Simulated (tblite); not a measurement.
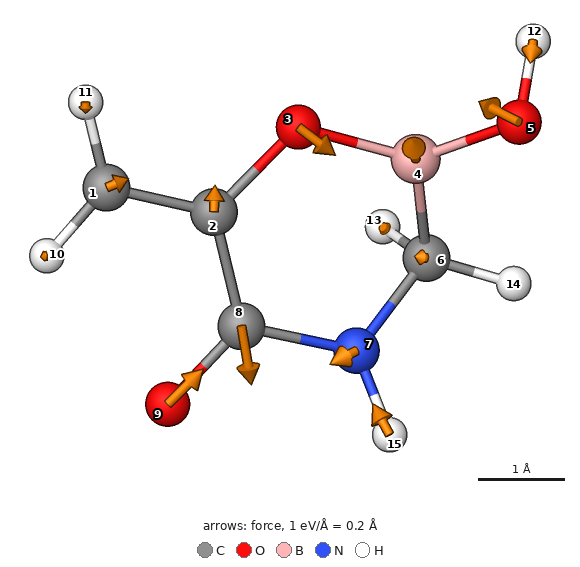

Starting geometry of C4H6BNO3 with the computed forces as orange arrows. A ball-and-stick model, seen at a tilt.

Computed with GFN2-xTB geometry optimisation, gas phase (tblite 0.8.0). 

### What follows when this structure is relaxed?

It isn't relaxed: the largest force vector, on C8, is 3.78 eV/Å. The final displacements have little in common with the starting forces (cosine between the two patterns 0.24). Over 88 geometry steps the energy falls by 1.930 eV. The atom that moves furthest after the best rigid fit is H13 (1.04 Å). By element the largest moves are H 1.04 Å, O 0.89 Å, C 0.35 Å, N 0.34 Å, B 0.06 Å. Some distances before and after: B4–O5 1.482 → 1.342 Å, O3–B4 1.496 → 1.357 Å, N7–C8 1.443 → 1.348 Å, N7–H15 1.066 → 1.012 Å. Among the angles between lasting bonds that change: C6–N7–C8 119.0° → 127.7°, B4–O5–H12 106.9° → 115.0°, H13–C6–H14 112.7° → 106.1°. Among other motions, torsion angles change about B4–O5 by about 70°, B4–C6 by about 60°, C6–N7 by about 55°.

Timing: the GFN2-xTB geometry optimisation behind this (15 atoms in its input) took 0.54 s of wall time on one thread of Arm Neoverse V1, with a peak memory of 0.18 GiB. The host was shared, so the time is rough.
